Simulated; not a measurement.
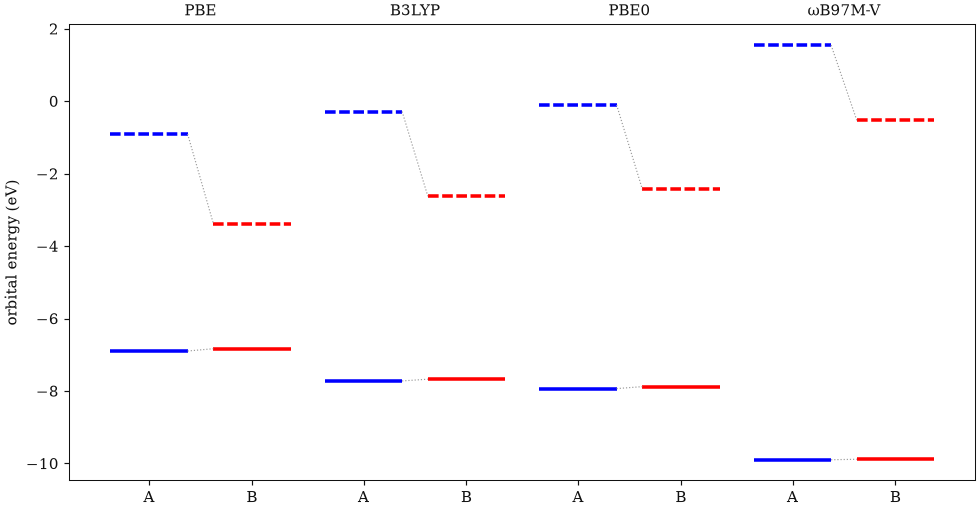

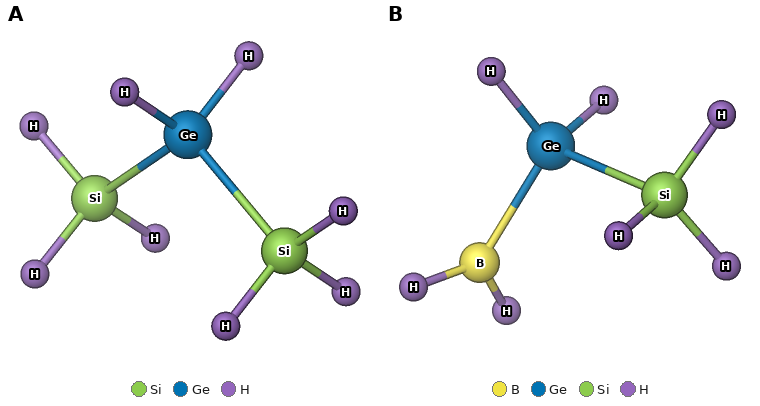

One change: A, GeSi₂H₈ (SMILES [SiH3][GeH2][SiH3]), becomes B, BGeSiH₇ (SMILES [BH2][GeH2][SiH3]). SiH₃ on Ge is replaced by BH₂. HOMO (solid) and LUMO (dashed) computed in def2-TZVPP at PBE0-D4/def2-TZVP geometries, both minima by their frequencies, gas phase. Empty levels above zero depend strongly on the basis.

What does the change do to HOMO and LUMO?

PBE: the HOMO rises by 0.06 eV, the LUMO falls by 2.47 eV, and the separation goes from 5.99 to 3.46 eV. B3LYP: the HOMO rises by 0.05 eV, the LUMO falls by 2.34 eV, and the separation goes from 7.44 to 5.05 eV. PBE0: the HOMO rises by 0.05 eV, the LUMO falls by 2.33 eV, and the separation goes from 7.83 to 5.45 eV. ωB97M-V: the HOMO hardly moves, the LUMO falls by 2.08 eV, and the separation goes from 11.44 to 9.35 eV.

Do the functionals agree on the effect?

They agree on the direction for both levels; the HOMO shift lies between 0.01 and 0.06 eV and the LUMO shift between −2.47 and −2.08 eV, while the separations themselves differ by up to 5.9 eV between functionals.
